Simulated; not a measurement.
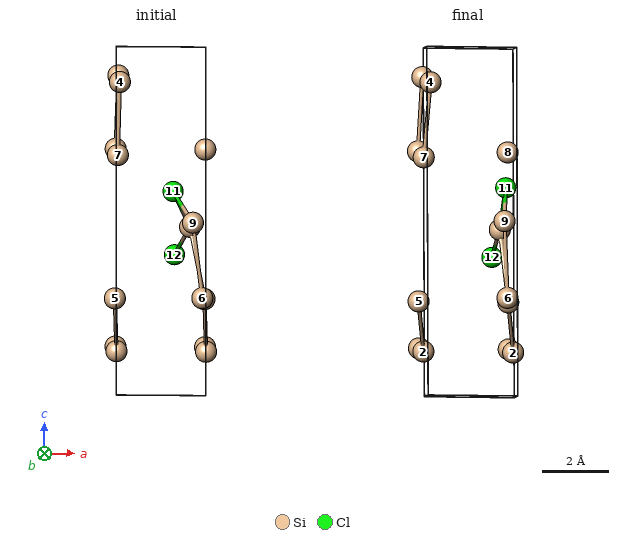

The structure of solid Si$_{5}$Cl (a generated structure, set up in P1) (coarse preliminary run) before (left) and after (right) a relaxation, at one scale.

The picture is a ball-and-stick view of the cell of the calculation, seen along the b axis.

Computed with DFT PBE, scalar-relativistic, plane waves, PAW.

Input file:
```yaml
crystal:
  lattice:
    - [2.739809795, 0.0, 0.0]
    - [-0.2290911524, 8.5786800121, 0.0]
    - [-0.0649926011, -0.5675164852, 10.6520963053]
  atoms:
    - { symbol: Si, position: [0.993311969, 0.8813848566, 0.1390387063] }
    - { symbol: Si, position: [0.0040406771, 0.5968242269, 0.1259576367] }
    - { symbol: Si, position: [0.0251414046, 0.8321731933, 0.9166748721] }
    - { symbol: Si, position: [0.0424280101, 0.5408192589, 0.8982260426] }
    - { symbol: Si, position: [0.9864240548, 0.3972292287, 0.277062516] }
    - { symbol: Si, position: [0.962192391, 0.1131772987, 0.2795530214] }
    - { symbol: Si, position: [0.0198545582, 0.6402725477, 0.6885388392] }
    - { symbol: Si, position: [0.9957195057, 0.9197217045, 0.7062306114] }
    - { symbol: Si, position: [0.8575221885, 0.0323419262, 0.4958791833] }
    - { symbol: Si, position: [0.8257334174, 0.5196889792, 0.4838512134] }
    - { symbol: Cl, position: [0.6360323376, 0.2700969975, 0.5851992674] }
    - { symbol: Cl, position: [0.6515994861, 0.7562697821, 0.4037880899] }
basis:
  ecutwfc: 420
kpoints:
  mp_grid: { grid: [6, 2, 2] }
hamiltonian:
  xc: pbe
scf:
  occupations: { method: gaussian, width: 0.1 }
  lower_state_search: "off"
output:
  forces: true
  stress: true
  eigenvalues: true
relax:
  adjacent_minimum: "off"
  f_tol: 0.04
  max_steps: 70
  cell: { stress_tol: 0.4 }
```

Run as
```bash
dft run input.yaml --threads 1 --pin off --max-ram 2048MiB --backend cpu --events-out ev --progress --plain --runs-dir out
```

Describe what moved and what it gained.

The atom that moves furthest relative to the cell is Cl11 (0.69 Å roughly along +a). Largest moves by element: Cl 0.69 Å, Si 0.22 Å. The volume changes by +1.2 %, with a 2.740 → 2.744 Å (+0.2 %), b 8.582 → 8.683 Å (+1.2 %), c 10.667 → 10.675 Å (+0.1 %), α 93.0° → 93.8°, β 90.3° → 90.7°, γ 91.5° → 93.0°. Some distances before and after: Si9–Cl11 2.304 → 2.196 Å, Si10–Cl12 2.304 → 2.239 Å, Si10–Cl11 2.494 → 2.555 Å, Si2–Si5 2.413 → 2.454 Å. Among the angles between lasting bonds that change: Cl11–Si10–Cl12 155.7° → 171.8°, Si5–Si10–Si7 156.9° → 163.9°, Si7–Si10–Cl11 89.0° → 82.3°. The space group stays P1 (No. 1). Over 8 accepted moves (10 points after the start) the energy falls by 0.194 eV per cell of the calculation. Largest force component: 0.41 eV/Å at the start, 0.031 eV/Å at the end. The pressure goes from −0.01 to 0.04 GPa. The line search rejected the trial step at point 3 of the run, counted from 0. The SCF was repeated once at an unchanged geometry on a basis and grid sized afresh for the cell, which shifted the energy by 0.5 meV per cell of the calculation at most.

Limits of the set-up: the k-point mesh may be coarse for a cell with partly filled bands.

Timing: the PBE cell relaxation behind this (12 atoms in its input) took 2.5 min (wall time) on one thread of Arm Neoverse V1, with a peak memory of 0.44 GiB. The host was shared, and the program was a development build.
